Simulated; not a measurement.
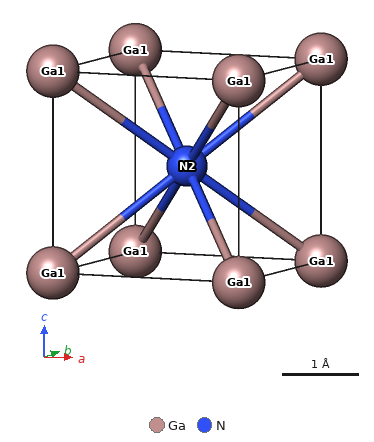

**Figure 1.** The structure as given in the input (ball-and-stick view of the cell of the calculation, seen slightly off an axis; atoms are numbered from 1 in the order of the input). Near neighbours in the crystal (not all of them lie inside the picture): Ga has 8 N at 2.33 Å; N has 8 Ga at 2.33 Å.

## Wannier-function calculation, with input and output: GaN

- system: GaN (2 atoms in the cell)
- method: DFT, PBE, plane waves, PAW, no spin polarisation

The structure was built on a prototype by a generator. The geometry comes from this level: r2SCAN. It belongs to a series of runs on one base structure; here: plain search. Figures and captions count atoms from 1; the log counts them from 0 in places.

The input
```yaml
crystal:
  lattice:
    - [2.6955547957, 0.0, 0.0]
    - [0.0, 2.6955547957, 0.0]
    - [0.0, 0.0, 2.6955547957]
  atoms:
    - { symbol: Ga, position: [0.0, 0.0, 0.0] }
    - { symbol: "N", position: [0.5, 0.5, 0.5] }
kpoints:
  mp_grid: { grid: [8, 8, 8] }
  band_path:
    path:
      - [[0.0, 0.0, 0.0], [2.872618847288e-50, 0.5, -4.763224618279e-35], [0.5, 0.5, -7.144836927418e-35], [0.0, 0.0, 0.0], [0.5, 0.5, 0.5], [2.872618847288e-50, 0.5, -4.763224618279e-35]]
      - [[0.5, 0.5, 0.5], [0.5, 0.5, -7.144836927418e-35]]
    npoints: 10
hamiltonian:
  xc: pbe
scf:
  occupations: { method: fermi_dirac, width: 0.02 }
  n_extra_bands: 6
output:
  forces: false
  stress: false
  eigenvalues: true
  wannier:
    kmesh: [6, 6, 6]
    projections: [{ species: "N", l: s, shell: 2 }, { species: "N", l: p, shell: 2 }]
    minimise: true
    write_hr: true
    conv_tol: 1.0e-08
    max_iter: 1000
    stability_check: false
  write_density: true
  write_potential: true
  elf: true
  volumetric_format: npy
```

File wannier.win
```
! dft wannier90 interface
! projections by site (counted from 0) and shell: 1 2S, 1 2P
! states of the run's bands (counted from 1): combinations of 1-10
! their least projectability: 0.7878
num_bands = 4
num_wann  = 4
num_iter  = 2000
conv_tol = 1e-8
conv_window = 5
guiding_centres = true
write_hr = true

begin unit_cell_cart
Ang
             2.6955547957                      0.0                      0.0
                      0.0             2.6955547957                      0.0
                      0.0                      0.0             2.6955547957
end unit_cell_cart

begin atoms_frac
Ga                       0.0                      0.0                      0.0
N                        0.5                      0.5                      0.5
end atoms_frac

mp_grid = 6 6 6
```

Machine: 4 threads of Arm Neoverse V2, 24 GiB of memory available, shared host.

Launched with:
```bash
dft run input.yaml --threads 4 --pin off --max-ram 3686MiB --backend cpu --events-out ev --progress --plain --runs-dir out
```

Output
```
scf.n_extra_bands = 6 over 9 filled bands (N_el = 18.0): the run solves 15 bands
Engine: dft, aarch64-unknown-linux-gnu
Pseudopotentials: kind: paw
Pseudopotential: Ga, paw, valence charge 13, recommended cutoff 420 eV (normal), Ga.paw
Pseudopotential: N, paw, valence charge 5, recommended cutoff 420 eV (normal), N.paw
Functional definition: PBE
  parameter kappa = 0.804
  parameter beta = 0.06672455060314922
  exchange = pbe_x(kappa = kappa, mu = beta*pi^2/3)
  correlation = pbe_c(beta = beta)
Crystal: 2 atoms, lattice volume = 19.586 Å³
Basis set: ecut = 420 eV, 389 PW (Γ)
Bands: 15, of which v1, the nominal top of the filled ones, is band 9 counted from 1 (8 counted from 0)
Symmetry: 48 space group operations
Space group: Pm-3m (ITA 221), of the structure as read, at distance tolerance 2.7e-5 Å
k-points: 35 of 512
Non-local potential: Ga, projectors of the file, l = 0: 2, l = 1: 2, l = 2: 3, l = 3: 1
Non-local potential: N, projectors of the file, l = 0: 2, l = 1: 2, l = 2: 1
PAW form: soft (Blöchl's): semilocal exchange-correlation on the pseudo side does not see the compensation charge
PAW one-centre angular grid: Ga, 590 points (default); XC on 64 Gauss nodes
PAW one-centre angular grid: N, 110 points (default); XC on 64 Gauss nodes
Initial density: superposition of atomic densities (neutral atoms: chi_scale 0, normalization atom), corrected by the library's trained network
Initial wavefunctions: pseudopotential atomic-orbital guess
Functional: x = pbe(κ = 0.804, μ = 0.2195149727645171), c = pbe(β = 0.06672455060314922)
SCF iter   1: F=—  HF=-4164.648108 eV  |F-HF|=—  |Δ(HF+E_count)|=         —  Δρ=8.80e-3  dr2=1.63e-2  ethr=1.77e-3  ⟨swp⟩=5.0  Hψ=2660  notcnv=0  defer=1
preconditioner: auto → none  [insulator: Δε(μ)=0.114 eV  Ē_g=21.707 eV  σ=0.020 eV  W_gap=0.89  n_scr=6 (ndim 8)  ℏωp=35.6 eV  f_vac=0.000  D(μ)=0.40/eV (n_scr^D=0)  ε∞_Penn≈3.7]
SCF iter   2: F=—  HF=-4164.644991 eV  |F-HF|=—  |Δ(HF+E_count)|=   3.12e-3  Δρ=4.42e-3  dr2=3.40e-3  ethr=9.04e-5  ⟨swp⟩=1.9  Hψ=916  notcnv=0  defer=47
SCF iter   3: F=—  HF=-4164.644390 eV  |F-HF|=—  |Δ(HF+E_count)|=   6.01e-4  Δρ=8.24e-4  dr2=6.96e-5  ethr=1.89e-5  ⟨swp⟩=3.0  Hψ=921  notcnv=0  defer=48
SCF iter   4: F=—  HF=-4164.644315 eV  |F-HF|=—  |Δ(HF+E_count)|=   7.47e-5  Δρ=3.48e-4  dr2=2.22e-5  ethr=3.87e-7  ⟨swp⟩=2.1  Hψ=794  notcnv=0  defer=48
SCF iter   5: F=—  HF=-4164.644321 eV  |F-HF|=—  |Δ(HF+E_count)|=   6.33e-6  Δρ=4.23e-4  dr2=4.13e-5  ethr=1.23e-7  ⟨swp⟩=2.0  Hψ=595  notcnv=0  defer=48
SCF iter   6: F=—  HF=-4164.644315 eV  |F-HF|=—  |Δ(HF+E_count)|=   6.95e-6  Δρ=1.51e-4  dr2=5.32e-6  ethr=1.23e-7  ⟨swp⟩=1.1  Hψ=484  notcnv=0  defer=48
SCF iter   7: F=—  HF=-4164.644314 eV  |F-HF|=—  |Δ(HF+E_count)|=   9.71e-7  Δρ=2.36e-5  dr2=1.32e-7  ethr=2.96e-8  ⟨swp⟩=1.1  Hψ=484  notcnv=0  defer=48
SCF iter   8: F=-4164.644314 eV  HF=-4164.644314 eV  |F-HF|=3.15e-10  |Δ(HF+E_count)|=   1.99e-8  Δρ=1.22e-6  dr2=4.05e-10  ethr=5.56e-10  ⟨swp⟩=5.0  Hψ=1407  notcnv=0
SCF 1 converged in 8 iterations: F = -4164.644314 eV  dr2 = 4.05e-10
  greatest PAW one-centre occupation: 0.996 electrons in one spin orbital (limit 2), on the Ga atom at site 0 (counted from 0), in its partial waves of l = 2
```

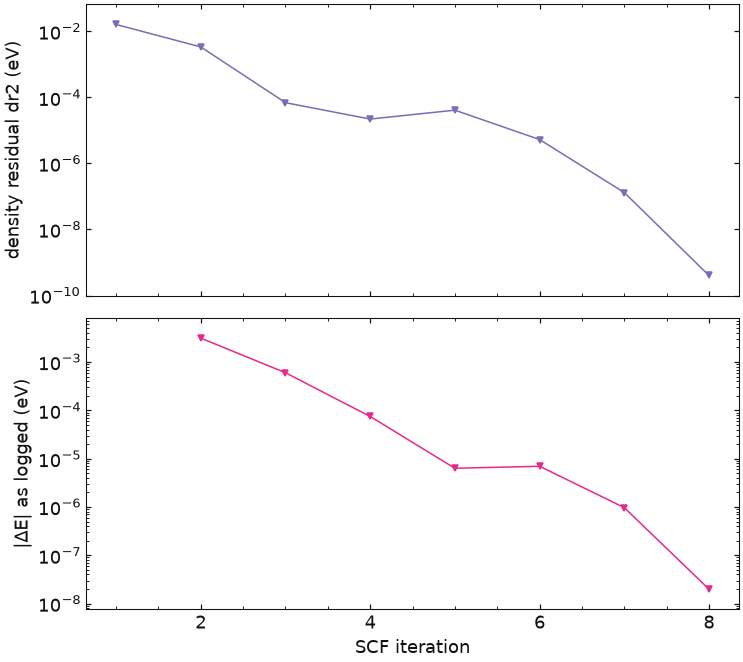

**Figure 2.** Convergence of the self-consistent field: density residual dr2 and size of the energy change against the SCF iteration. The residual falls almost steadily, with no more than small rises.

```
NSCF: frozen V_eff on 62 k-points
NSCF: frozen V_eff on 23 k-points
the Wannier pass solved 23 of the 216 points of its mesh, and has the states at the others by symmetry: states obtained by the crystal's operations at points that were solved too leave a residual of 4.87e-13 eV (read by the count's bands and the next), within 4.76e-6 eV
NSCF: frozen V_eff on 23 k-points
the Wannier pass solved 23 of the 216 points of its mesh, and has the states at the others by symmetry: states obtained by the crystal's operations at points that were solved too leave a residual of 3.64e-13 eV (read by the count's bands and the next), within 4.76e-6 eV
SCF converged after 8 iterations
Free energy (F): -4164.644314 eV
Harris-Foulkes:  -4164.644314 eV  (|F-HF|=3.15e-10)
Internal energy: -4164.642941 eV  (E = F + TS)
E sigma→0 (E₀):  -4164.643627 eV
Entropy (-TS):   -0.001372 eV (-0.686 meV/atom)
Fermi energy:    13.413111 eV
--- Per-component energies (eV) ---
  E_band       = 38.061352
  E_kinetic    = 244.183146
  E_local      = -1664.023311  (includes V_loc(G=0)·N_el)
  E_nonlocal   = 475.386814
  E_hartree    = 776.706131
  E_xc         = -128.249088
  E_vxc        = -133.413394  (∫ρ·V_xc dr)
  E_paw        = -2119.977488  (= ΣΔE_a)
  E_vpaw       = -437.483833  (= ΣTr[D̂ρ^β])
  E_aug_tail   = -0.000137  (compensation charges beyond the density's cutoff)
  E_ewald      = -1748.669010
  E_smearing   = -0.001372  (= −TS)
  E_closure    = 0.000000  (closes the sum)
  Σ components = -4164.644314   (vs F -4164.644314, Δ=0.00e0)
--- Band table (eV; the first three rows and the last of 35) ---
  k-point 0: bands = ["-4.1526", "-2.0498", "-2.0498", "-1.4840", "-1.4840", "-1.4840", "11.9014", "11.9875", "11.9875", "11.9875", "23.3589", "23.3589", "27.5692", "27.5692", "27.5692"]
  k-point 1: bands = ["-3.9029", "-2.0423", "-1.9990", "-1.5140", "-1.5140", "-1.4816", "9.5966", "12.1731", "12.1731", "13.6656", "23.0528", "23.6301", "27.1648", "27.1648", "28.4437"]
  k-point 2: bands = ["-3.1983", "-2.0241", "-1.8736", "-1.5854", "-1.5854", "-1.4757", "7.0122", "12.6539", "12.6539", "14.9465", "21.7210", "24.4486", "26.0947", "26.0947", "31.3252"]
  k-point 34: bands = ["-1.9964", "-1.9964", "-1.9964", "-1.3316", "-1.3316", "1.5541", "10.2294", "10.2294", "10.2294", "14.8274", "14.8274", "14.8274", "16.8206", "33.2687", "33.2687"]
Wannier search: line search 1 of at most 1000: gauge-dependent spread (as the search counts it) 1.3625377 Å², largest recent change 4.0e-2 Å² against conv_tol 1.0e-8 Å², 0 stops escaped
```

File rho_z.tsv
```
# z_ang	rho[e/angstrom^3]
# format = dft-planar-average/11
# lattice	2.695554796	0.000000000	0.000000000
# lattice	0.000000000	2.695554796	0.000000000
# lattice	0.000000000	0.000000000	2.695554796
# sites	2
# site	31	0.000000000	0.000000000	0.000000000
# site	7	1.347777398	1.347777398	1.347777398
0.000000	2.437154e0
0.134778	2.068125e0
0.269555	1.326975e0
0.404333	7.626748e-1
0.539111	5.114535e-1
0.673889	4.539309e-1
0.808666	4.897819e-1
0.943444	5.748218e-1
1.078222	6.695660e-1
1.213000	7.355794e-1
1.347777	7.575568e-1
1.482555	7.355794e-1
1.617333	6.695660e-1
1.752111	5.748218e-1
1.886888	4.897819e-1
2.021666	4.539309e-1
2.156444	5.114535e-1
2.291222	7.626748e-1
2.425999	1.326975e0
2.560777	2.068125e0
```

File v_z.tsv
```
# z_ang	v_es[eV]	v_tot[eV]
# format = dft-planar-average/11
# xc	pbe
# density_cutoff_ev	1680
# datasets	Ga=:simpson_from_first_knot:soft	N=:simpson_from_first_knot:soft
# lattice	2.695554796	0.000000000	0.000000000
# lattice	0.000000000	2.695554796	0.000000000
# lattice	0.000000000	0.000000000	2.695554796
# sites	2
# site	31	0.000000000	0.000000000	0.000000000
# site	7	1.347777398	1.347777398	1.347777398
0.000000	4.062596e0	-8.318674e0
0.134778	4.250895e0	-8.049417e0
0.269555	4.824522e0	-7.349811e0
0.404333	5.730310e0	-6.303487e0
0.539111	6.923194e0	-4.960715e0
0.673889	7.964333e0	-3.903036e0
0.808666	8.248790e0	-3.776121e0
0.943444	7.633926e0	-4.612737e0
1.078222	6.388633e0	-6.072106e0
1.213000	5.258541e0	-7.372527e0
1.347777	4.827815e0	-7.861551e0
1.482555	5.258541e0	-7.372527e0
1.617333	6.388633e0	-6.072106e0
1.752111	7.633926e0	-4.612737e0
1.886888	8.248790e0	-3.776121e0
2.021666	7.964333e0	-3.903036e0
2.156444	6.923194e0	-4.960715e0
2.291222	5.730310e0	-6.303487e0
2.425999	4.824522e0	-7.349811e0
2.560777	4.250895e0	-8.049417e0
```

File wannier.spreads.toml
```
omega_i_ang2 = 5.298369179751532
omega_d_ang2 = 0.0000000000000000000000000006475486347815029
omega_od_ang2 = 1.3249713093631172
omega_total_ang2 = 6.623340489114649
least_projectability = 0.7877643184959101
b_vectors_match_mmn = true
n_iter = 16
converged = true

[[wannier]]
r = [1.3477773978500003, 1.3477773978499967, 1.3477773978499963]
spread = 1.5663574325387284

[[wannier]]
r = [1.347777397849996, 1.3477773978499963, 1.347777397849996]
spread = 1.566357432549366

[[wannier]]
r = [1.347777397849996, 1.3477773978499967, 1.347777397849995]
spread = 1.5663574325536622

[[wannier]]
r = [1.3477773978499956, 1.3477773978499963, 1.3477773978499963]
spread = 1.924268191472784
```

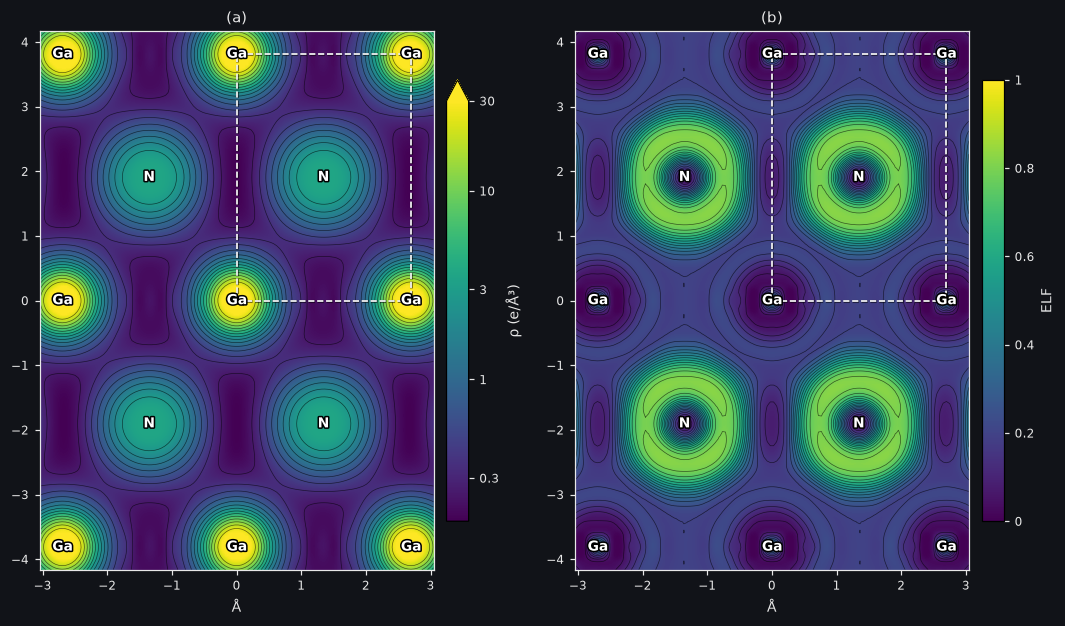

**Figure 3.** (a) valence charge density (pseudo); (b) ELF on the (11̄0) plane of the conventional cell. Ga–N (2.33 Å): the density is about 0.35 e/Å³ at the midpoint; the ELF peaks at about 0.80 in the valence shell of N, 0.6 Å from its nucleus, and drops to about 0.20 between the two atoms. Away from the nuclei the density in this plane falls to 0.18 e/Å³ at its lowest. Core electrons are frozen (PAW), so the fields are smoothed inside the atomic spheres.

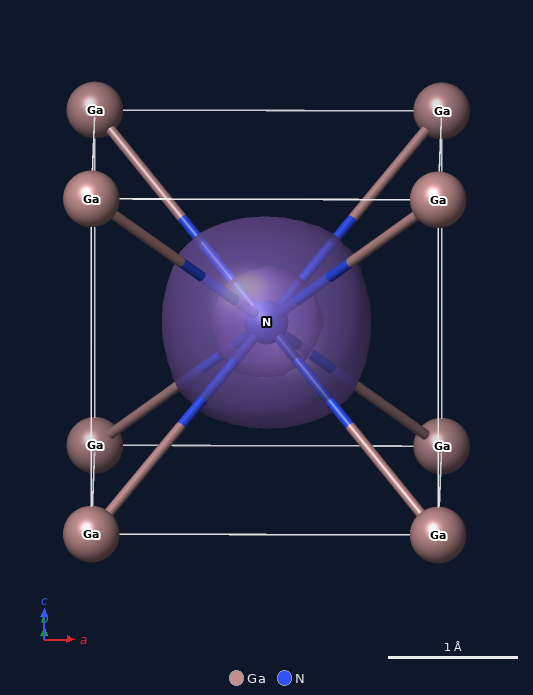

**Figure 4.** Isosurface of the electron localisation function at 0.7 (purple), seen at an oblique angle. Core shells and regions of very low density are left out. Sticks mark near contacts. The outline is the cell set on symmetry axes. Values along the shortest contacts: Ga–N (2.33 Å): the ELF peaks at about 0.80 in the valence shell of N, 0.6 Å from its nucleus, and drops to about 0.20 between the two atoms.

Key numbers

| quantity | value |
| --- | --- |
| outcome | converged |
| space group (tolerance 0.01 Å) | Pm-3m (221) |
| electrons treated | 18 |
| free energy | −4164.6443 eV |
| total spread of the Wannier functions | 6.623 Å² |
| Fermi energy | 13.413 eV |
| band gap | none (metallic) |
| wall time | 0.72 s (CPU time 2.1 s) |
| peak memory | 0.27 GiB |

Remarks

Settings chosen away from the usual ones: plain search.
